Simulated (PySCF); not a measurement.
## Electronic structure of C$_{4}$LaN$_{4}$ (charge −1) in real space

Input file:

```
mol = gto.M(atom='''
La     0.00000    -0.00000     0.00000
C      1.47357     1.47357     1.47357
N      2.14773     2.14773     2.14773
C     -1.47357    -1.47357     1.47357
N     -2.14773    -2.14773     2.14773
C      1.47357    -1.47357    -1.47357
N      2.14773    -2.14773    -2.14773
C     -1.47357     1.47357    -1.47357
N     -2.14773     2.14773    -2.14773''',
    basis={'La': 'lcecp-1-SVP', 'C': 'def2-SVP', 'N': 'def2-SVP'},
    ecp={'La': 'lcecp-1-SVP'},
    charge=-1, spin=0)
mf = dft.RKS(mol, xc='PBE0')
mf.grids.atom_grid = (75, 302)  # f atoms: at least (60, 302), unpruned
mf = mf.density_fit()  # La AutoAux, C def2-universal-JKFIT, N def2-universal-JKFIT
mf.conv_tol = 1e-09; mf.max_cycle = 55
mf.kernel(dm0)
```

Command:

```sh
OMP_NUM_THREADS=4 python run.py
```

Core potentials replace the inner electrons of La.

Computed with PySCF 2.14.0, RKS PBE0, La lcecp-1-SVP with ECP46, C def2-SVP, N def2-SVP; non-relativistic Hamiltonian with scalar-relativistic core potentials where named; density fitting.

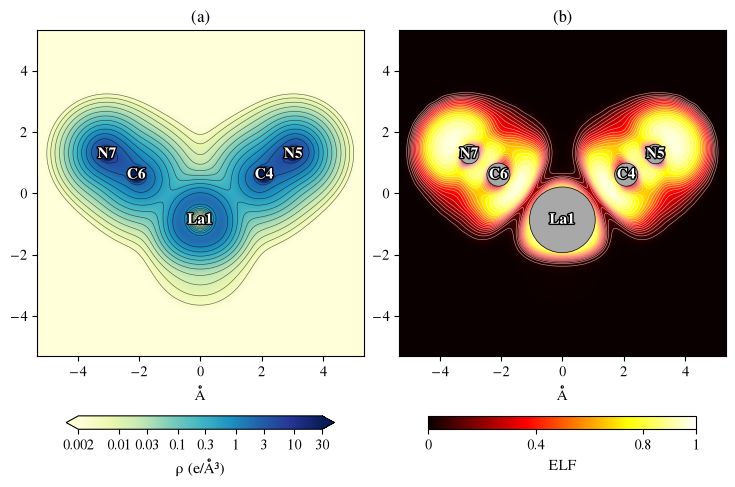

Figure 1. (a) electron density; (b) ELF on the plane of atoms C4, La1 and C6. Grey discs cover the atomic cores in the ELF map.

Q: Interpret the plot.

A: Atoms in the plane: La, C and N.
C–N (1.17 Å): the density is about 3.6 e/Å³ at the midpoint; the ELF peaks at about 0.85 between the atoms (a short, multiple covalent bond).
C–La (2.55 Å): ρ at the midpoint is about 0.39 e/Å³; the ELF peaks at about 0.95 in the valence shell of C, 0.7 Å from its nucleus, and drops to about 0.25 between the two atoms.
The ELF also peaks beside N7 and N5, away from the bonds: lone-pair regions.

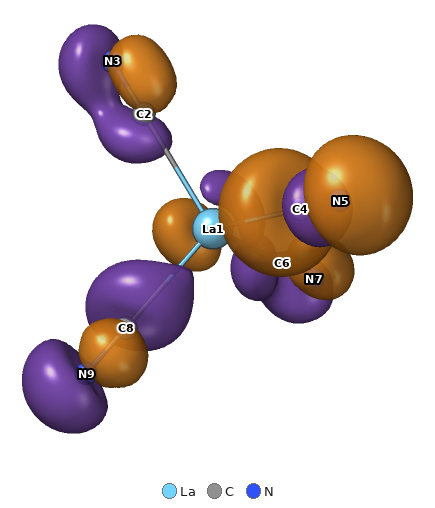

Figure 2. The HOMO at ±0.08 Å⁻³ᐟ² (orange and purple are the two phases), seen at an oblique angle.

Q: Describe this orbital and give its energy.

A: By Hirshfeld shares it lies mainly on N5 (about 30 %), C4 (about 20 %), La1 (about 10 %), N3 (about 5 %), N7 (about 5 %) and N9 (about 5 %). It is one of a degenerate set, so its orientation is arbitrary. Its energy is −5.90 eV.

The PySCF run behind this (9 atoms in its input) took 44 s of wall time on 4 threads of Intel Xeon at 2.5 GHz (Skylake/Cascade Lake). The host was shared with other jobs, which can slow a run.
